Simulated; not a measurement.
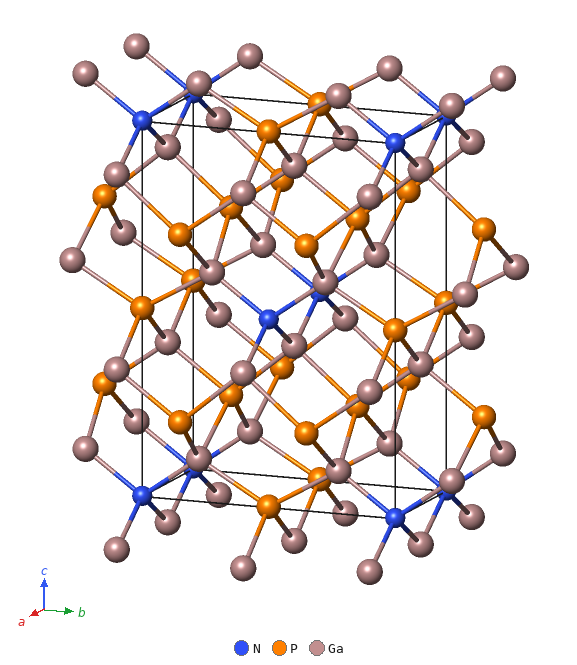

The crystal in a ball-and-stick representation, seen slightly off an axis. The wireframe shows the conventional unit cell. Atoms just outside the outline that bond to atoms inside are added.

Ga4P3N, space group Amm2 (No. 38), a = 3.697 Å, b = 7.408 Å, c = 10.434 Å, α = 90.00°, β = 90.00°, γ = 90.00°. The initial geometry was a structure type filled with these elements by a generator (whether the compound takes this form wasn't checked). Earlier steps of the study, as a rule a relaxation of our own, may have changed the cell and positions, so they can lie some per cent off the listed ones. It was run through an electronic-structure code as a DFT input.

This one geometry was computed with an electronic-structure code (DFT, plane waves, PAW) at three levels of theory: r2SCAN, PBE and PBE with spin-orbit coupling. It was relaxed beforehand with r2SCAN.

### Which level gives the highest pressure at this volume, and what does that say about its equilibrium volume?

Highest: PBE (3.0 GPa) and PBE with spin-orbit coupling (3.0 GPa), which points to the largest equilibrium volume. Lowest, with the smallest volume: r2SCAN (0.0 GPa). Levels within 0.5 GPa of each other can't be told apart.

### How does the band gap change with the level of theory?

PBE: a metal; PBE with spin-orbit coupling: a metal; r2SCAN: a gap of 0.06 eV, direct.

### Collect the results in a table.

| level | cutoff (eV) | k-mesh of the run's cell | gap (eV) | pressure (GPa) |
| --- | --- | --- | --- | --- |
| r2SCAN | 500 | 8×4×4 | 0.06 | 0.0 |
| PBE | 420 | 8×4×4 | metal | 3.0 |
| PBE with spin-orbit coupling | 420 | 8×4×4 | metal | 3.0 |

Gaps are taken on the k-mesh, the band path or extra points of each run.

Timing: 3 timed runs behind this (inputs of 8 atoms) took 22 to 79 s of wall time each, on 4 threads of Arm Neoverse V1. For example: PBE band structure, 22 s; r2SCAN single point, 23 s. Launch command: `dft run input.yaml --threads 4 --pin off --max-ram 6451MiB --backend cpu --events-out ev --progress --plain --runs-dir out`. Each time covers all that its run computed. The hosts were shared, and the program was a development build.
